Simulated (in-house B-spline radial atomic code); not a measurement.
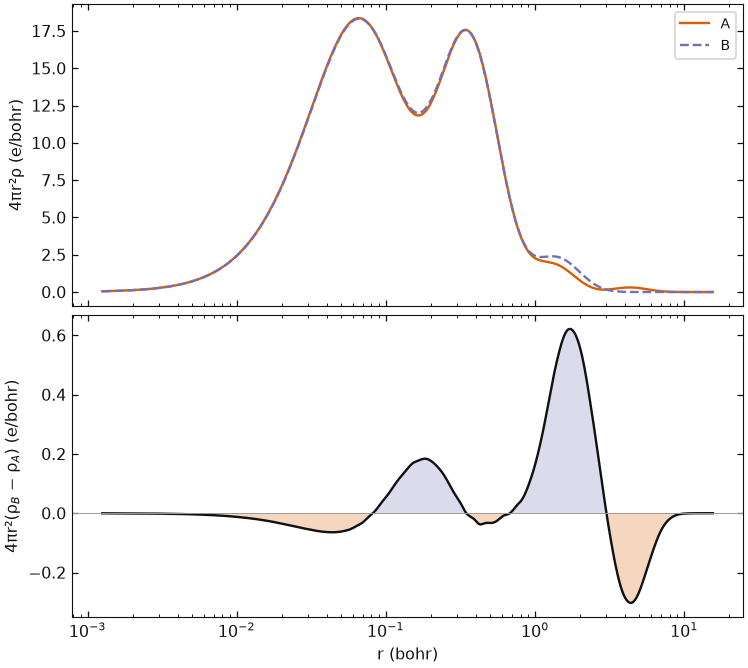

The S³⁺ ion was computed in two configurations: [Ne] 3s1 3p2 (high spin); [Ne] 3s2 4d1 (high spin). Level of theory: non-relativistic r2SCAN, spin-polarised, spherical fractional occupations, point nucleus, basis-set limit. Computed with an in-house B-spline radial code.

The plot shows both radial densities and the radial density of run B less that of run A; on the logarithmic r axis, areas aren't charges.

**Assign A and B and describe the change of the density.**

A is [Ne] 3s2 4d1 (high spin); B is [Ne] 3s1 3p2 (high spin). B holds 0.83 electrons more than A where the difference is positive (most at r = 1.7 bohr) and 0.83 electrons fewer where it is negative (most at r = 4.4 bohr), with no net change. The energy of B less that of A is −23.7 eV.

Cost: of two timed runs behind this, the shorter took 0.16 s of wall time and the longer 0.2 s, on one thread (processor not recorded).
